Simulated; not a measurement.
Consider Al wire along [110], 12 atoms a period.

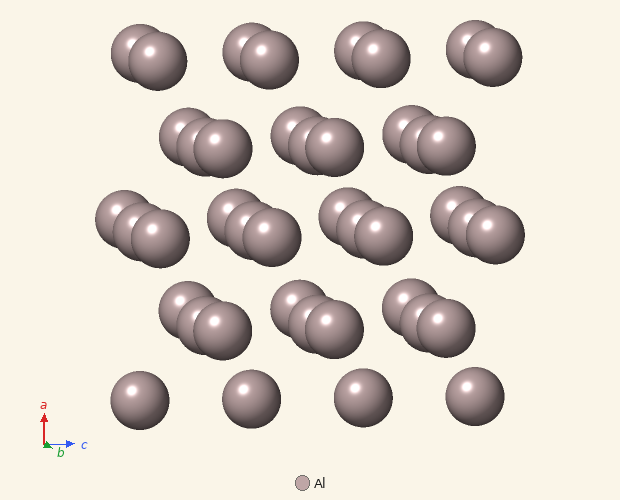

The structure (aluminium light grey). 1×1×3 cells are drawn. Some periodic images of atoms are drawn too.

The cell holds 12 atoms: 12 Al. Cell: a = 14.880 Å, b = 13.942 Å, c = 2.731 Å, α = 90.0°, β = 90.0°, γ = 90.0°. Vacuum lies along a and b. The structure's axis is c.

```xyz
12
Lattice="14.8800 0.0000 0.0000 0.0000 13.9420 0.0000 0.0000 0.0000 2.7308" Properties=species:S:1:pos:R:3
Al    3.2604    6.1109    0.0000
Al    7.4679    3.7202    0.0000
Al    7.3720    6.4634    0.0000
Al   11.6719    6.1585    0.0000
Al    5.3340    4.9048    1.3654
Al    5.1753    7.6742    1.3654
Al    5.2424   10.3158    1.3654
Al    9.5379    4.9584    1.3654
Al    9.5003    7.6669    1.3654
Al    9.6587   10.3535    1.3654
Al    7.4148    9.2901    0.0000
Al   11.6847    8.8907    0.0000
```

Computed with an electronic-structure code: DFT r2SCAN, plane waves, PAW; bands of a perfect wire at the PBE geometry. Run with cutoff 500 eV, 1×1×22 k-mesh, smearing width 0.05 eV.

Predict the electronic bands.

An even count of 36 valence electrons could fill 18 bands, but bands overlap in energy here, so the system is a metal. Of the bands kept, 2 cross the Fermi level on this path.

The electronic bands at the labelled points (eV, zero at the Fermi level):

```csv
point,band 15,band 16,band 17,band 18,band 19,band 20,band 21,band 22
Γ,-2.29,-2.17,-1.87,-1.02,0.07,0.14,0.35,0.98
Z,-1.19,-1.03,-0.39,-0.04,0.35,0.35,0.63,0.79
```

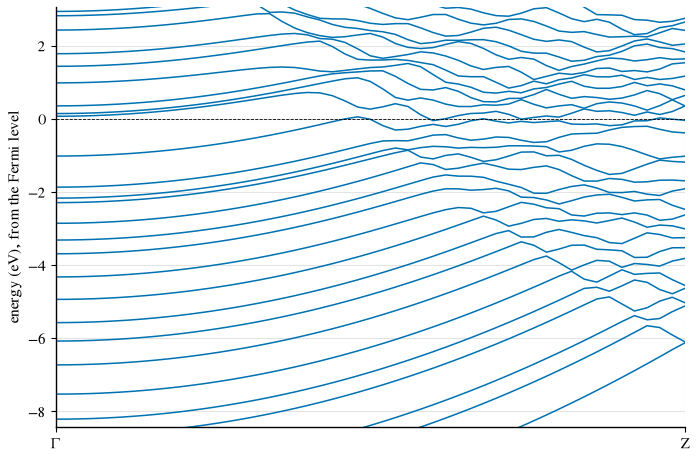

Electronic bands along the path.

The run (SCF and bands, r2SCAN, Al, 12 atoms, k-mesh 1×1×22, cutoff 500 eV) took 18 s on 8 threads of Arm Neoverse V2, shared host.

[Logs are printed without paths, hosts, clocks, repeated set-up lines and the standing remarks that a program may print on its own settings, such as how far it seeks lower states.]

[Hosts, paths, dates, database ids (printed as entryN), source tags and the programs' standing remarks are cut or masked in the printed files.]
